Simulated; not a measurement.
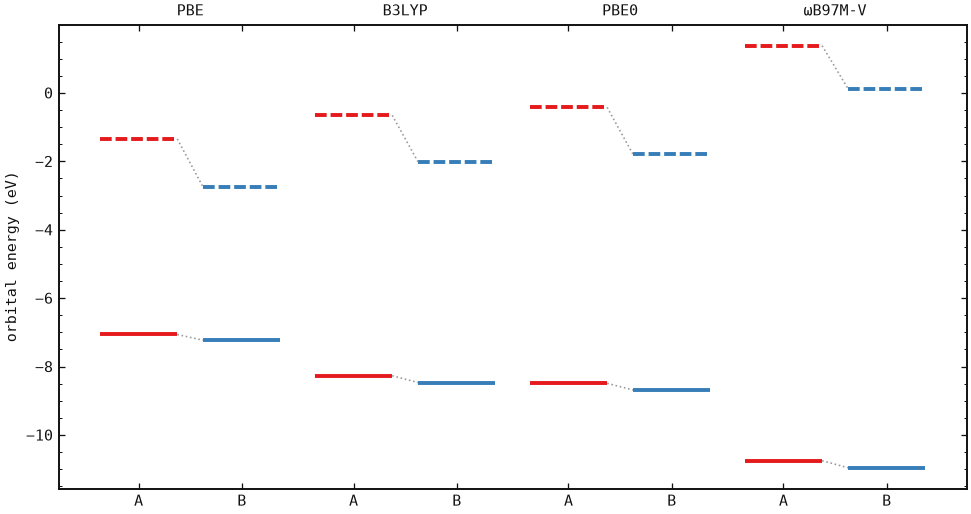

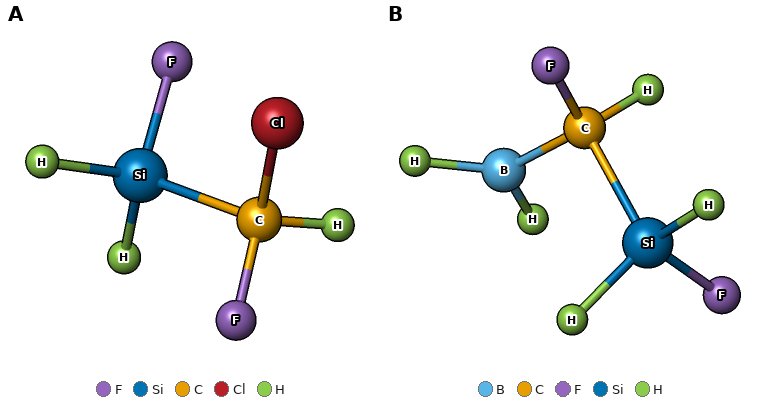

One change: A, CH₃ClF₂Si (SMILES F[SiH2][C@H](F)Cl), becomes B, CH₅BF₂Si (SMILES B[C@@H](F)[SiH2]F). Cl on C is replaced by BH₂. HOMO (solid) and LUMO (dashed) computed in def2-TZVPP at PBE0-D4/def2-TZVP geometries, both minima by their frequencies, gas phase. Empty levels above zero depend strongly on the basis.

What does the change do to HOMO and LUMO?

PBE: the HOMO falls by 0.17 eV, the LUMO falls by 1.41 eV, and the separation goes from 5.72 to 4.48 eV. B3LYP: the HOMO falls by 0.20 eV, the LUMO falls by 1.36 eV, and the separation goes from 7.61 to 6.45 eV. PBE0: the HOMO falls by 0.19 eV, the LUMO falls by 1.37 eV, and the separation goes from 8.07 to 6.89 eV. ωB97M-V: the HOMO falls by 0.21 eV, the LUMO falls by 1.25 eV, and the separation goes from 12.13 to 11.09 eV.

Do the functionals agree on the effect?

They agree on the direction for both levels; the HOMO shift lies between −0.21 and −0.17 eV and the LUMO shift between −1.41 and −1.25 eV, while the separations themselves differ by up to 6.6 eV between functionals.

Known limits of this run: one conformer of each flexible molecule.
